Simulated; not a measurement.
# Mo2NO2 monolayer: phonons and vibrational spectra

Wanted: phonon frequencies of Mo2NO2 monolayer and what follows from them.

Main program and level: unnamed code; DFT PBEsol, scalar-relativistic, plane waves, PAW.

### Step 1. The starting structure

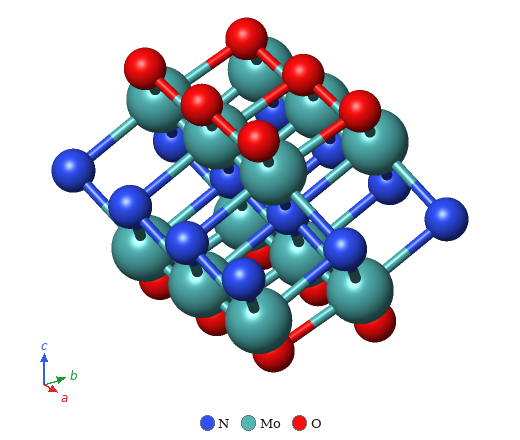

The starting structure, seen slightly off an axis (nitrogen blue, molybdenum teal, oxygen red). 3×2×1 cells are drawn. Some periodic images of atoms are drawn too.

The cell holds 5 atoms: 1 N, 2 Mo and 2 O. Cell: a = 2.950 Å, b = 2.950 Å, c = 20.000 Å, α = 90.0°, β = 90.0°, γ = 120.0°. Vacuum lies along c.

Coordinates:

```cif
data_structure
_symmetry_space_group_name_H-M 'P 1'
_symmetry_Int_Tables_number 1
_cell_length_a 2.9500
_cell_length_b 2.9500
_cell_length_c 20.0000
_cell_angle_alpha 90.000
_cell_angle_beta 90.000
_cell_angle_gamma 120.000
_cell_volume 150.73
loop_
_atom_site_label
_atom_site_type_symbol
_atom_site_fract_x
_atom_site_fract_y
_atom_site_fract_z
_atom_site_occupancy
N1 N 0.00000 0.00000 0.50000 1
Mo2 Mo 0.33333 0.66667 0.56000 1
Mo3 Mo 0.66667 0.33333 0.44000 1
O4 O 0.66667 0.33333 0.61000 1
O5 O 0.33333 0.66667 0.39000 1
```

### Step 2. Coarse relaxation

A rough relaxation comes first, because large forces or stress need no tight tolerances yet.

The program solves this slab on a cell height of its own, 32.6 Å, in place of the one typed.

input.yaml

```yaml
crystal:
  lattice:
    - [2.95, 0.0, 0.0]
    - [-1.475, 2.55477, 0.0]
    - [0.0, 0.0, 20.0]
  atoms:
    - { symbol: "N", position: [0.0, 0.0, 0.5] }
    - { symbol: Mo, position: [0.333333, 0.666667, 0.56] }
    - { symbol: Mo, position: [0.666667, 0.333333, 0.44] }
    - { symbol: O, position: [0.666667, 0.333333, 0.61] }
    - { symbol: O, position: [0.333333, 0.666667, 0.39] }
  periodic: [true, true, false]
kpoints:
  mp_grid: { grid: [9, 9, 1] }
hamiltonian:
  xc: pbesol
scf:
  occupations: { method: gaussian, width: 0.1 }
output:
  forces: true
  stress: true
  eigenvalues: true
relax:
  adjacent_minimum: "off"
  f_tol: 0.05
  max_steps: 80
  cell: { stress_2d_tol: 0.02 }
```

Launch:

```
> dft run input.yaml --threads 8 --pin off --max-ram 14336MiB --backend cpu --events-out ev --progress --plain --runs-dir out
```

Numbers of over 12 decimals in the logs are rounded to 6 here.

Log:

```text
[...]
cell:  # Å, volume = 275.8482 Å³
    - [3.125798, 0, 0]
    - [-1.562899, 2.707021, 0]
    - [0, 0, 32.6]
  atoms:
    - { symbol: N, position: [0, 0, 0.306748] }
    - { symbol: Mo, position: [0.333333, 0.666667, 0.338563] }
    - { symbol: Mo, position: [0.666667, 0.333333, 0.274934] }
    - { symbol: O, position: [0.666667, 0.333333, 0.370090] }
    - { symbol: O, position: [0.333333, 0.666667, 0.243406] }
[key lines of the parts left out:]
SCF converged after 8 iterations
Free energy (F): -11295.777328 eV
Fermi energy:    -6.074965 eV
P = ½ c Tr σ = 0.0078 N/m
```

The job ended after 12 s (8 threads of Arm Neoverse V2, shared host; peak memory 0.8 GiB).

This run has no spin polarisation although its electron count is odd.

Step by step:

| step | energy less that of the first step (eV) | largest force component (eV/Å) | volume (Å³) |
| --- | --- | --- | --- |
| 1 | 0.0000 | 2.3679 | 245.69 |
| 2 | -0.3850 | 1.0657 | 257.30 |
| 3 | -0.6959 | 1.3400 | 272.29 |
| 4 | -0.6763 | 0.9709 | 285.26 |
| 5 | -0.7921 | 0.2526 | 275.12 |
| 6 | -0.7955 | 0.0362 | 274.42 |
| 7* | -0.8439 | 0.0343 | 274.42 |
| 8 | -0.8444 | 0.0058 | 275.78 |
| 9 | -0.8443 | 0.0008 | 275.85 |
| 10* | -0.8455 | 0.0007 | 275.85 |

Relaxation steps marked * repeat the geometry before them on a plane-wave basis chosen anew for their cell, so energy and pressure can jump there. Relaxation step 4 was tried and not accepted.

The run keeps the 12 symmetry operations that it works with, so distortions that break them were not tested.

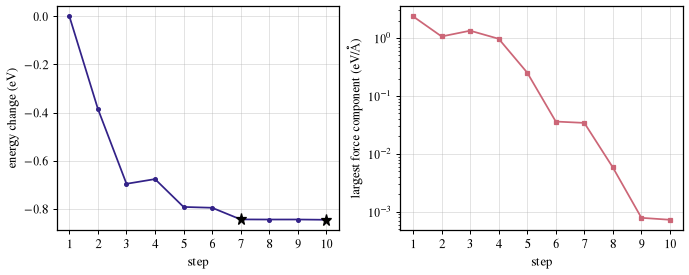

Energy and largest force along the relaxation. Stars mark steps on a basis chosen anew.

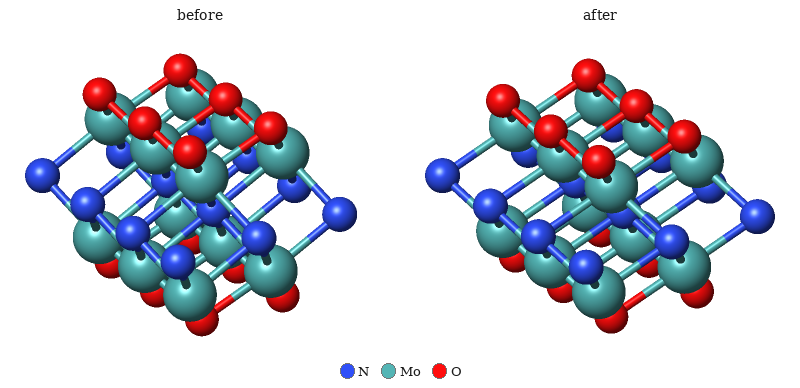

Before and after, at one scale.

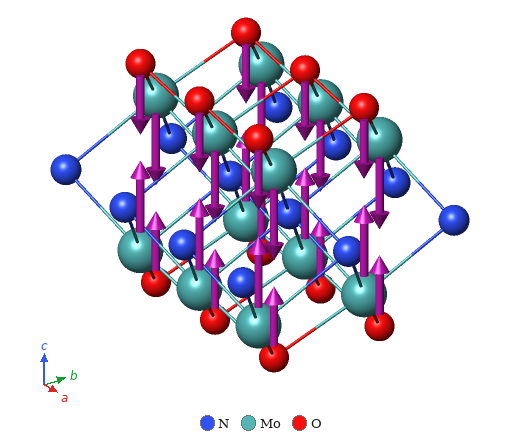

Displacements in the relaxation, exaggerated, measured against the changing cell; the longest in the cell stands for 0.16 Å. 3×2×1 cells are drawn. Some periodic images of atoms are drawn too.

| cell as run | before | after | change |
| --- | --- | --- | --- |
| a (Å) | 2.950 | 3.126 | +6.0 % |
| b (Å) | 2.950 | 3.126 | +6.0 % |

The atoms that moved most (Å, along periodic axes as changes of fractional coordinates times the final cell, across vacuum about the mean position):

| atom | dx | dy | dz | length |
| --- | --- | --- | --- | --- |
| Mo3 | 0.000 | 0.000 | 0.163 | 0.163 |
| Mo2 | 0.000 | 0.000 | -0.163 | 0.163 |
| O4 | 0.000 | 0.000 | -0.135 | 0.135 |
| O5 | 0.000 | 0.000 | 0.135 | 0.135 |

The relaxed structure:

```xyz
5
Lattice="3.1258 0.0000 0.0000 -1.5629 2.7070 0.0000 0.0000 0.0000 32.6000" Properties=species:S:1:pos:R:3
N     0.0000    0.0000   10.0000
Mo    0.0000    1.8047   11.0372
Mo    1.5629    0.9023    8.9628
O     1.5629    0.9023   12.0649
O     0.0000    1.8047    7.9351
```

Numbers from this step:

| Quantity | Value |
| --- | --- |
| gap on the k-mesh | 0 eV |
| area per atom | 1.692 Å² |

The relaxation ends with a largest force component of 7.3e-4 eV/Å.

### Step 3. Relaxation

The cell and atoms are relaxed, since residual forces and stress would shift the frequencies.

input.yaml

```yaml
crystal:
  lattice:
    - [3.1257984499, 0.0, 0.0]
    - [-1.562899225, 2.7070208647, 0.0]
    - [0.0, 0.0, 32.6]
  atoms:
    - { symbol: "N", position: [0.0, 0.0, 0.3067484663] }
    - { symbol: Mo, position: [0.3333333333, 0.6666666667, 0.3385629409] }
    - { symbol: Mo, position: [0.6666666667, 0.3333333333, 0.2749339916] }
    - { symbol: O, position: [0.6666666667, 0.3333333333, 0.3700904651] }
    - { symbol: O, position: [0.3333333333, 0.6666666667, 0.2434064674] }
  periodic: [true, true, false]
kpoints:
  mp_grid: { grid: [15, 15, 1] }
hamiltonian:
  xc: pbesol
scf:
  occupations: { method: gaussian, width: 0.1 }
output:
  forces: true
  stress: true
  eigenvalues: true
  write_density: true
  write_potential: true
  elf: true
  volumetric_format: npy
relax:
  adjacent_minimum: "off"
  f_tol: 0.005
  max_steps: 80
  cell: { stress_2d_tol: 0.02 }
```

Log:

```text
[...]
Crystal: 5 atoms, lattice volume = 275.848 Å³
Basis set: ecut = 420 eV, 5353 PW (Γ), exchange–correlation on 48×48×450 points (8 copies of the dense FFT grid, shifted against one another)
Bands: 28, of which v1, the nominal top of the filled ones, is band 23 counted from 1 (22 counted from 0)
Symmetry: 12 space group operations
[...]
k-points: 27 of 225
[...]
SCF iter   1: F=—  HF=-11295.781474 eV  |F-HF|=—  |Δ(HF+E_count)|=         —  Δρ=6.13e-3  dr2=8.27e-2  ethr=1.77e-3  ⟨swp⟩=14.1  Hψ=6061  notcnv=0
[...]
SCF iter   8: F=-11295.768282 eV  HF=-11295.768282 eV  |F-HF|=1.78e-8  |Δ(HF+E_count)|=   9.24e-8  Δρ=3.67e-7  dr2=2.29e-10  ethr=6.27e-12  ⟨swp⟩=11.9  Hψ=7421  notcnv=0
SCF 1 converged in 8 iterations: F = -11295.768282 eV  dr2 = 2.29e-10
[...]
relax step   1: F+E_penalty+E_count = -11295.76828154 eV  Δ(F+E_penalty+E_count) = +0.000e0 eV  max|allowed force component| = 2.308e-2 eV/Å  Δτ_max = 0.0000 Å  P = +0.131 N/m  Ω = 275.848 Å³  fix = [c, alpha, beta]  reactions: c +0.000 N/m  (8 SCF iters, dr2 threshold 1.00e-7 eV, accepted)
Crystal: 5 atoms, lattice volume = 276.181 Å³
[...]
SCF iter   5: F=-11295.768036 eV  HF=-11295.768036 eV  |F-HF|=9.79e-8  |Δ(HF+E_count)|=   8.74e-8  Δρ=1.40e-6  dr2=3.59e-9  ethr=7.40e-11  ⟨swp⟩=20.4  Hψ=9325  notcnv=0
SCF 2 converged in 5 iterations: F = -11295.768036 eV  dr2 = 3.59e-9
relax step   2: F+E_penalty+E_count = -11295.76803616 eV  Δ(F+E_penalty+E_count) = +2.454e-4 eV  max|allowed force component| = 1.774e-2 eV/Å  Δτ_max = 0.0030 Å  P = -0.013 N/m  Ω = 276.181 Å³  energy of the carried Pulay correction = -2.589e-4 eV  fix = [c, alpha, beta]  reactions: c -0.000 N/m  (5 SCF iters, dr2 threshold 3.33e-8 eV, accepted)
Crystal: 5 atoms, lattice volume = 276.061 Å³
[...]
SCF iter   4: F=-11295.768163 eV  HF=-11295.768163 eV  |F-HF|=4.89e-8  |Δ(HF+E_count)|=   1.06e-8  Δρ=2.83e-6  dr2=1.48e-8  ethr=4.37e-11  ⟨swp⟩=17.5  Hψ=9416  notcnv=0
SCF 3 converged in 4 iterations: F = -11295.768163 eV  dr2 = 1.48e-8
relax step   3: F+E_penalty+E_count = -11295.76816339 eV  Δ(F+E_penalty+E_count) = -1.272e-4 eV  max|allowed force component| = 1.205e-3 eV/Å  Δτ_max = 0.0016 Å  P = +0.010 N/m  Ω = 276.061 Å³  energy of the carried Pulay correction = -1.655e-4 eV  fix = [c, alpha, beta]  reactions: c +0.000 N/m  (4 SCF iters, dr2 threshold 1.97e-8 eV, accepted)
[...]
SCF iter   1: F=—  HF=-11295.768355 eV  |F-HF|=—  |Δ(HF+E_count)|=         —  Δρ=1.22e-5  dr2=2.53e-8  ethr=3.44e-7  ⟨swp⟩=6.8  Hψ=10063  notcnv=0
eigensolver tolerance schedule: the retry pair's looser diagonalisation over-reported the residual by 6113.71 of it (diagonalisation noise at 2.11 of the residual, at the tolerance the schedule requests for it); recorded, not acted on — ethr = c·dr2/N_el stays at c = 1.0e-1
SCF iter   2: F=—  HF=-11295.768311 eV  |F-HF|=—  |Δ(HF+E_count)|=   4.37e-5  Δρ=2.62e-6  dr2=2.75e-8  ethr=5.63e-11  ⟨swp⟩=6.6  Hψ=3476  notcnv=0
[...]
SCF iter   6: F=-11295.768311 eV  HF=-11295.768311 eV  |F-HF|=5.91e-9  |Δ(HF+E_count)|=   7.32e-8  Δρ=2.56e-8  dr2=9.65e-13  ethr=1.00e-12  ⟨swp⟩=17.1  Hψ=6342  notcnv=0
SCF 4 converged in 6 iterations: F = -11295.768311 eV  dr2 = 9.65e-13
relax step   4: F+E_penalty+E_count = -11295.76831132 eV  Δ(F+E_penalty+E_count) = -1.479e-4 eV  max|allowed force component| = 1.123e-3 eV/Å  Δτ_max = 0.0000 Å  P = +0.013 N/m  Ω = 276.061 Å³  fix = [c, alpha, beta]  reactions: c +0.000 N/m  stress off target by 1.34e-2 N/m on what of the cell is left free  SCF on the basis re-selected at this cell (its energy is not comparable with the rows above)  (6 SCF iters)
[...]
WARN: The output density's exchange-correlation potential varies sharply where the density is thin. Do not read a vacuum level from v_tot or v_xc, or from such a field of the output density. On a cell that repeats whose density bears no net charge and no dipole along the vacuum's axis use v_es (v_loc + v_h of the components); under efield.dipole_correction with no amplitude use v_es + v_field, which holds any externa [...]
SCF converged after 6 iterations
Free energy (F): -11295.768311 eV
[...]
Internal energy: -11295.755916 eV  (E = F + TS)
E sigma→0 (E₀):  -11295.762113 eV
Entropy (-TS):   -0.012396 eV (-2.479 meV/atom)
Fermi energy:    -6.094654 eV
[...]
--- Forces (eV/Å), atoms counted from 1 ---
  atom   1  N      0.00000000     0.00000000     0.00000000
  atom   2  Mo     0.00000000    -0.00000000    -0.00016020
  atom   3  Mo    -0.00000000     0.00000000     0.00016020
  atom   4  O      0.00000000    -0.00000000     0.00112299
  atom   5  O     -0.00000000     0.00000000    -0.00112299
  max |Σ_I F_I| component: 1.85e-17 eV/Å
--- 2D stress c σ (N/m, compression-positive) ---
        0.013391      -0.000000      -0.000000
        0.000000       0.013391       0.000000
       -0.000000       0.000000       0.000000
  P = ½ c Tr σ = 0.0134 N/m
--- Band table (eV; the first three rows and the last of 27) ---
  k-point 0: bands = [... 19 lower, -9.1691, -8.6692, -8.6692, -6.4178, -5.3385, -5.3385, -4.4364, -3.4724, ... 1 higher]
  k-point 1: bands = [... 19 lower, -9.0584, -8.2908, -8.2524, -6.5581, -5.3023, -5.1710, -4.4167, -3.5542, ... 1 higher]
  k-point 2: bands = [... 19 lower, -8.9553, -7.9897, -7.7164, -6.6322, -5.1579, -4.9194, -4.3643, -3.6435, ... 1 higher]
  k-point 26: bands = [... 19 lower, -10.2406, -6.9653, -6.9653, -6.8172, -4.4841, -4.4841, -3.8411, -2.1225, ... 1 higher]
--- Relaxed structure (3 steps of the walk, 3 accepted, 1 SCFs on fresh bases) ---
[...]
cell:  # Å, volume = 276.0611 Å³
    - [3.127005, 2.8878683329045524e-11, 0]
    - [-1.563502, 2.708065, 0]
    - [0, 0, 32.6]
  atoms:
    - { symbol: N, position: [0, 0, 0.30674846626] }
    - { symbol: Mo, position: [0.333333, 0.666667, 0.338533] }
    - { symbol: Mo, position: [0.666667, 0.333333, 0.274964] }
    - { symbol: O, position: [0.666667, 0.333333, 0.370049] }
    - { symbol: O, position: [0.333333, 0.666667, 0.243448] }
```

Run time: 10 s. Hardware: 8 threads; peak memory 0.92 GiB.

Little changed from the start: no atom moved by 0.005 Å and no cell edge by 0.1 %.

Numbers from this step:

```
area per atom : 1.694 Å²
```

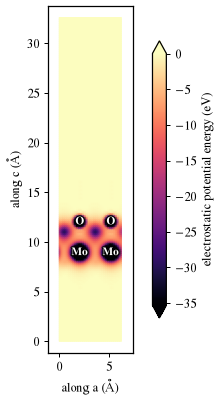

Electrostatic potential energy in the ac plane at fractional y = 0.333, with atoms of Mo and O within 0.2 Å of it. With pseudopotentials it is smooth inside the atoms' cores, unlike the true potential.

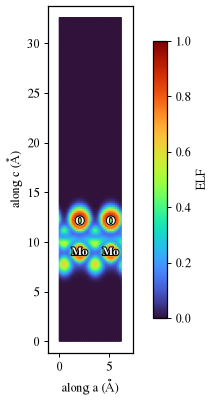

ELF in the ac plane at fractional y = 0.333, with atoms of Mo and O within 0.2 Å of it. It is the smooth field of the valence electrons, not physical close to the nuclei.

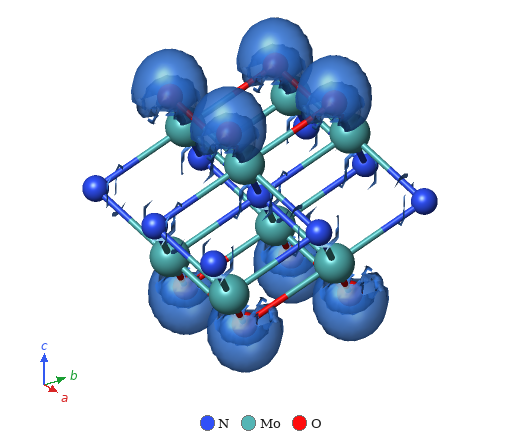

Surface of ELF = 0.79. 2×2×1 cells are drawn.

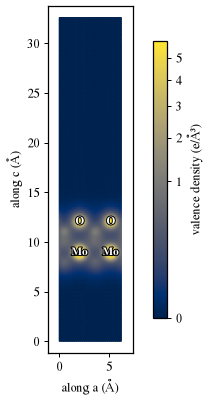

Valence density in the ac plane at fractional y = 0.333, with atoms of Mo and O within 0.2 Å of it. It is the smooth field of the valence electrons, not physical close to the nuclei. The colour scale is stretched toward low values.

### Step 4. Relaxing to small forces for the phonons

Phonons need a cell at rest on their own settings, so the relaxation is repeated with tight tolerances on forces and stress, using the mesh and the filling of the phonon run that follows.

input.yaml

```yaml
crystal:
  lattice:
    - [3.1270045418, 0.0, 0.0]
    - [-1.5635022709, 2.708065371, 0.0]
    - [0.0, 0.0, 32.6]
  atoms:
    - { symbol: "N", position: [0.0, 0.0, 0.3067484663] }
    - { symbol: Mo, position: [0.3333333333, 0.6666666667, 0.3385327884] }
    - { symbol: Mo, position: [0.6666666667, 0.3333333333, 0.2749641441] }
    - { symbol: O, position: [0.6666666667, 0.3333333333, 0.3700494231] }
    - { symbol: O, position: [0.3333333333, 0.6666666667, 0.2434475094] }
  periodic: [true, true, false]
kpoints:
  mp_grid: { grid: [18, 18, 1] }
hamiltonian:
  xc: pbesol
scf:
  occupations: { method: methfessel_paxton, width: 0.15 }
output:
  forces: true
  stress: true
  eigenvalues: true
  write_density: true
  write_potential: true
  elf: true
  volumetric_format: npy
relax:
  adjacent_minimum: "off"
  f_tol: 0.001
  max_steps: 60
  cell: { stress_2d_tol: 0.002 }
```

Log:

```text
[...]
Crystal: 5 atoms, lattice volume = 276.061 Å³
Basis set: ecut = 420 eV, 5353 PW (Γ), exchange–correlation on 48×48×450 points (8 copies of the dense FFT grid, shifted against one another)
Bands: 28, of which v1, the nominal top of the filled ones, is band 23 counted from 1 (22 counted from 0)
Symmetry: 12 space group operations
[...]
k-points: 37 of 324
[...]
cell:  # Å, volume = 276.1971 Å³
    - [3.127774, 0.0, 0]
    - [-1.563887, 2.708732, 0]
    - [0, 0, 32.6]
  atoms:
    - { symbol: N, position: [0, 0, 0.30674846626] }
    - { symbol: Mo, position: [0.333333, 0.666667, 0.338519] }
    - { symbol: Mo, position: [0.666667, 0.333333, 0.274978] }
    - { symbol: O, position: [0.666667, 0.333333, 0.370008] }
    - { symbol: O, position: [0.333333, 0.666667, 0.243489] }
[key lines of the parts left out:]
SCF converged after 10 iterations
Free energy (F): -11295.760748 eV
Fermi energy:    -6.084561 eV
P = ½ c Tr σ = 0.0002 N/m
```

Elapsed: 23 s, on 8 threads; peak memory 0.94 GiB.

Little changed from the start: no atom moved by 0.005 Å and no cell edge by 0.1 %.

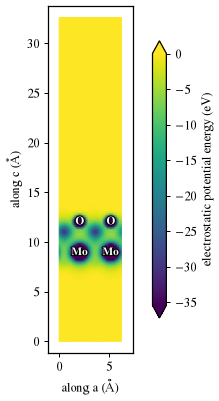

Electrostatic potential energy in the ac plane at fractional y = 0.333, with atoms of Mo and O within 0.2 Å of it. With pseudopotentials it is smooth inside the atoms' cores, unlike the true potential.

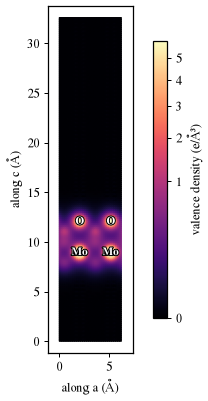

Valence density in the ac plane at fractional y = 0.333, with atoms of Mo and O within 0.2 Å of it. It is the smooth field of the valence electrons, not physical close to the nuclei. The colour scale is stretched toward low values.

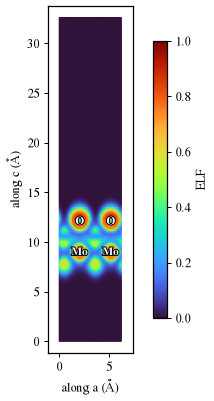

ELF in the ac plane at fractional y = 0.333, with atoms of Mo and O within 0.2 Å of it. It is the smooth field of the valence electrons, not physical close to the nuclei.

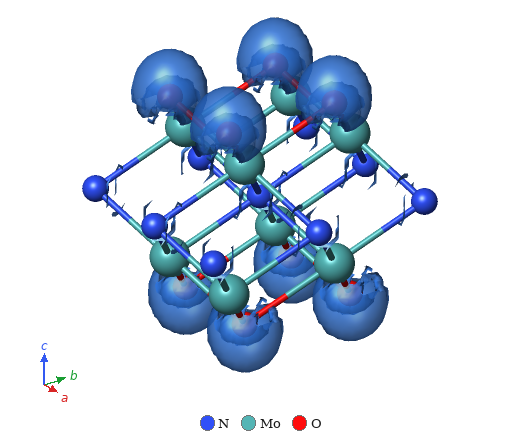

Surface of ELF = 0.79. 2×2×1 cells are drawn.

The largest force component left is 0.0079 meV/Å, within the tolerances set.

(Continued in part 2 of 3.)

[Logs are printed without paths, hosts, clocks, repeated set-up lines and the standing remarks that a program may print on its own settings, such as how far it seeks lower states.]

[Hosts, paths, dates, database ids (printed as entryN), source tags and the programs' standing remarks are cut or masked in the printed files.]
